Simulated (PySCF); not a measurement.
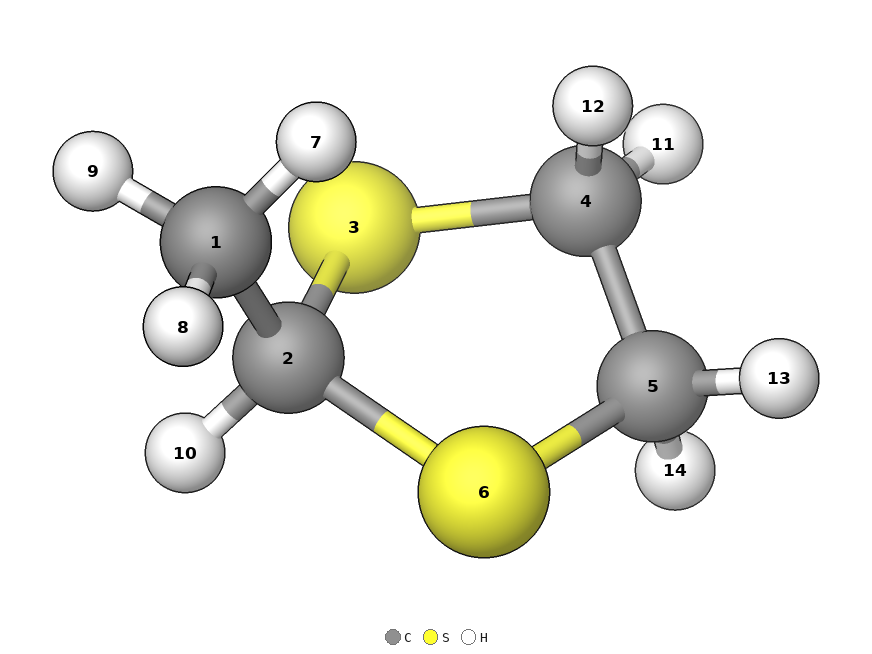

The atoms are numbered. The computed structure is the end point of a PBE0-D3(BJ)/def2-SVP optimisation. No frequency run is at hand to confirm it as a minimum.

List the bonds and their lengths.

```
  bond  length (Å)   order
 C1–C2       1.518  single
 C1–H7       1.100  single
 C1–H8       1.101  single
 C1–H9       1.101  single
 C2–S3       1.821  single
 C2–S6       1.844  single
C2–H10       1.101  single
 S3–C4       1.812  single
 C4–C5       1.515  single
C4–H11       1.100  single
C4–H12       1.101  single
 C5–S6       1.822  single
C5–H13       1.101  single
C5–H14       1.100  single
```

The PBE0-D3(BJ)/def2-SVP geometry optimisation behind this (14 atoms in its input) took 34 s of wall time on one thread (processor not recorded).
